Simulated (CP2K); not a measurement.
# MNDOD run of C3H6FNO (SMILES [H]/N=C\C(C)(O)F)

What is the vertical electron affinity of C3H6FNO at MNDOD? 

Program for the calculation: CP2K 2026.2.

## Step 1: The system as given

C3H6FNO: 12 atoms, total charge 0, spin state singlet. As SMILES, `[H]/N=C\C(C)(O)F`. The shape comes from a force field and isn't a relaxed structure. This is one conformer, not always the lowest.

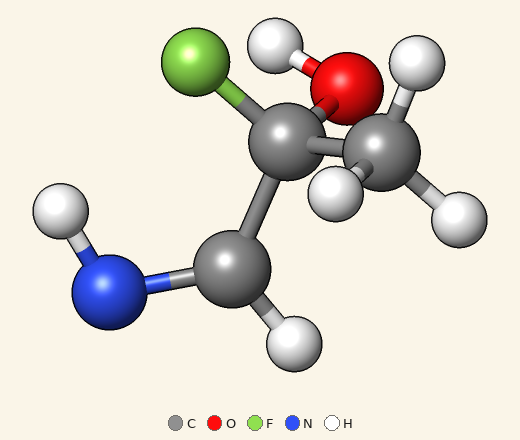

The structure, seen from a chosen angle (carbon grey, oxygen red, fluorine green, nitrogen blue, hydrogen white).

## Step 2: Energy and gradient at MNDOD

File molecule.xyz:

```xyz
12

C     -1.012900    -0.282600    -0.966700
C      0.002000    -0.354200     0.086800
O      0.842000    -1.420900    -0.215900
F     -0.499800    -0.657200     1.273000
C      0.809800     0.929400     0.185000
N      0.946800     1.613000     1.309300
H     -1.737800     0.570800    -0.742600
H     -0.584100    -0.028900    -1.970300
H     -1.628000    -1.152800    -1.007300
H      1.200500    -1.701600     0.695200
H      1.292700     1.304700    -0.690100
H      0.445700     1.125000     2.077500
```

File mol.inp:

```
&FORCE_EVAL
  METHOD QUICKSTEP
  &DFT
    &QS
      METHOD MNDOD
      EPS_DEFAULT 1.0E-10
      &SE
        &COULOMB
          CUTOFF [angstrom] 50
          RC_RANGE [angstrom] 0
        &END COULOMB
        &EXCHANGE
          CUTOFF [angstrom] 50
          RC_RANGE [angstrom] 0
        &END EXCHANGE
      &END SE
    &END QS
    &POISSON
      PERIODIC NONE
      POISSON_SOLVER ANALYTIC
    &END POISSON
    # SCF settings
    &SCF
      SCF_GUESS ATOMIC
      EPS_SCF 1.0E-06
      MAX_SCF 50
      &OT
        MINIMIZER DIIS
        PRECONDITIONER FULL_SINGLE_INVERSE
      &END OT
      &OUTER_SCF
        EPS_SCF 1.0E-06
        MAX_SCF 10
      &END OUTER_SCF
    &END SCF
    &PRINT
      &MOMENTS
        PERIODIC F
        REFERENCE COM
        MAX_MOMENT 1
      &END MOMENTS
      &MO_CUBES
        NLUMO 3
        NHOMO -1
        WRITE_CUBE F
      &END MO_CUBES
      &HIRSHFELD OFF
      &END HIRSHFELD
    &END PRINT
  &END DFT
  # structure
  &SUBSYS
    &CELL
      ABC 15 15.3 16
      PERIODIC NONE
    &END CELL
    &TOPOLOGY
      COORD_FILE_NAME molecule.xyz
      COORD_FILE_FORMAT XYZ
      &CENTER_COORDINATES
      &END CENTER_COORDINATES
    &END TOPOLOGY
  &END SUBSYS
  # extra output
  &PRINT
    &FORCES ON
    &END FORCES
  &END PRINT
&END FORCE_EVAL

&GLOBAL
  PROJECT mol
  RUN_TYPE ENERGY_FORCE
  PRINT_LEVEL MEDIUM
&END GLOBAL
```

Command:

```console
OMP_NUM_THREADS=1 cp2k.psmp -i mol.inp > mol.out 2>&1
```

Log, cut to the lines that bear on the results:

```text
CP2K| version string:                                       CP2K version 2026.2
[...]
 GLOBAL| Method name                                                        CP2K
[...]
 GLOBAL| Run type                                                   ENERGY_FORCE
[...]
                             - Atoms:                                         12
[...]
                             - Spherical basis functions:                     30
[...]
 Number of electrons:                                                         36
[...]
     1 OT DIIS     0.80E-01    0.0     0.30669459       -45.7827523685 -4.58E+01
[...]
    15 OT DIIS     0.80E-01    0.0     0.00000080       -54.2688877928 -2.24E-10
  *** SCF run converged in    15 steps ***
  Core-core repulsion energy [eV]:                           3408.65213982909472
  Core Hamiltonian energy [eV]:                             -2404.49194019904417
  Two-electron integral energy [eV]:                        -4961.78347365678201
  Electronic energy [eV]:                                   -4885.38367702743471
  Total energy [eV]:                                        -1476.73153719834067
  Atomic reference energy [eV]:                              1474.14758757421055
  Heat of formation [kcal/mol]:                               -59.58729862356378
[...]
 SE_DIPOLE| Moment [Debye]          0.52409440       0.51222017       0.87512867
 SE_DIPOLE| Derivative [a.u.]       0.00000000       0.00000000       0.00000000
 *** WARNING in qs_scf_post_se.F:140 :: Printing of MO cube files not ***
 *** implemented for Semi-Empirical method.                           ***
 ENERGY| Total FORCE_EVAL ( QS ) energy [hartree]            -54.268887792872491
 FORCES| Atomic forces [hartree/bohr]
 FORCES|   Atom     x               y               z               |f|
 FORCES|      1 -6.11046897E-02  5.90874784E-02 -5.79162404E-02   1.02856230E-01
 FORCES|      2  4.86526721E-02  6.43955395E-04 -1.18265525E-02   5.00735911E-02
 FORCES|      3  4.70414276E-02 -3.74151134E-02  6.28107217E-02   8.69366055E-02
 FORCES|      4 -4.45815072E-02 -1.64661910E-02  6.79782345E-02   8.29438762E-02
 FORCES|      5  1.45686120E-02  5.30935273E-02  6.92650102E-02   8.84805557E-02
 FORCES|      6 -1.60105518E-02 -3.95863999E-02 -2.98143726E-02   5.20799159E-02
 FORCES|      7  8.41708930E-03 -1.01015164E-02 -4.87191562E-03   1.40222533E-02
 FORCES|      8 -2.95888044E-03 -7.28744697E-03  4.52959270E-03   9.07629146E-03
 FORCES|      9 -1.80216864E-02 -3.01076626E-02 -9.04475424E-03   3.62361713E-02
 FORCES|     10 -1.77139696E-03 -2.78197069E-03 -6.31835977E-02   6.32696154E-02
 FORCES|     11  9.60368555E-03  7.01759100E-03 -1.89932739E-02   2.24103059E-02
 FORCES|     12  1.61652259E-02  2.39037489E-02 -8.93285213E-03   3.02076081E-02
 FORCES| Sum     7.63278329E-16  8.04911693E-16 -1.60982339E-15
[...]
```

It took 1.2 s on 1 thread of Arm Neoverse N1, shared host; peak memory 0.14 GiB.

## Step 3: The doublet anion, same level

molecule.xyz is that of step 2.

File mol.inp:

```
&global
   project mol
   run_type ENERGY_FORCE
   print_level MEDIUM
&end global

&force_eval
   method Quickstep
   &dft
      charge -1
      multiplicity 2
      spin_polarized T
      &qs
         method MNDOD
         eps_default 1.0E-10
         &se
            &coulomb
               cutoff [angstrom] 50
               rc_range [angstrom] 0
            &end coulomb
            &exchange
               cutoff [angstrom] 50
               rc_range [angstrom] 0
            &end exchange
         &end se
      &end qs
      &poisson
         periodic NONE
         poisson_solver ANALYTIC
      &end poisson
      &scf
         scf_guess ATOMIC
         eps_scf 1.0E-06
         max_scf 50
         &ot
            minimizer CG
            preconditioner FULL_ALL
         &end ot
         &outer_scf
            eps_scf 1.0E-06
            max_scf 8
         &end outer_scf
      &end scf
      &print
         &moments
            periodic F
            reference COM
            max_moment 1
         &end moments
         &mo_cubes
            nlumo 5
            nhomo -1
            write_cube F
         &end mo_cubes
         &hirshfeld OFF
         &end hirshfeld
      &end print
   &end dft
   &subsys
      &cell
         abc 15 15.3 16
         periodic NONE
      &end cell
      &topology
         coord_file_name molecule.xyz
         coord_file_format XYZ
         &center_coordinates
         &end center_coordinates
      &end topology
   &end subsys
   &print
      &forces ON
      &end forces
   &end print
&end force_eval
```

Command:

```console
OMP_NUM_THREADS=1 cp2k.psmp -i mol.inp -o mol.out
```

Log, cut to the lines that bear on the results:

```text
CP2K| version string:                                       CP2K version 2026.2
[...]
 GLOBAL| Method name                                                        CP2K
[...]
 GLOBAL| Run type                                                   ENERGY_FORCE
[...]
                             - Atoms:                                         12
[...]
                             - Spherical basis functions:                     30
[...]
 Number of electrons:                                                         19
[...]
     1 OT CG       0.15E+00    0.0     0.15753370       -45.8998696494 -4.59E+01
[...]
     9 OT CG       0.97E+00    0.0     0.00000064       -54.2736611450 -2.17E-09
  *** SCF run converged in     9 steps ***
  Core-core repulsion energy [eV]:                           3408.65213982909472
  Core Hamiltonian energy [eV]:                             -2440.44259706800085
  Two-electron integral energy [eV]:                        -4890.14193895615153
  Electronic energy [eV]:                                   -4885.51356654607571
  Total energy [eV]:                                        -1476.86142671698190
  Atomic reference energy [eV]:                              1474.14758757421055
  Heat of formation [kcal/mol]:                               -62.58262231836805
[...]
 SE_DIPOLE| Moment [Debye]          3.15798850       5.32795682       2.04627298
 SE_DIPOLE| Derivative [a.u.]       0.00000000       0.00000000       0.00000000
 *** WARNING in qs_scf_post_se.F:140 :: Printing of MO cube files not ***
 *** implemented for Semi-Empirical method.                           ***
 ENERGY| Total FORCE_EVAL ( QS ) energy [hartree]            -54.273661145183851
[...]
```

Wall time 2.4 s (1 thread of Arm Neoverse N1, shared host); peak memory 0.14 GiB.

## Step 4: What came out

Level: MNDOD.

| quantity | value |
| --- | --- |
| singlet C3H6FNO: total energy | -54.26889 Eh |
| singlet C3H6FNO: dipole moment | 1.14 D |
| singlet C3H6FNO: heat of formation at this unrelaxed shape | -59.6 kcal/mol |
| singlet C3H6FNO: largest force on an atom | 5.289 eV/Å |
| doublet anion: total energy | -54.27366 Eh |
| doublet anion: heat of formation at this unrelaxed shape | -62.6 kcal/mol |
| doublet anion: largest force on an atom | 5.030 eV/Å |
| vertical electron affinity (to the doublet anion) | 0.130 eV |

In words: At fixed nuclei the extra electron is bound by 0.13 eV (3.0 kcal/mol). The largest force (singlet C3H6FNO) is 5.29 eV/Å: the shape isn't a stationary point for this species at this level. A minimal valence basis can't be trusted even for the sign of an electron affinity.
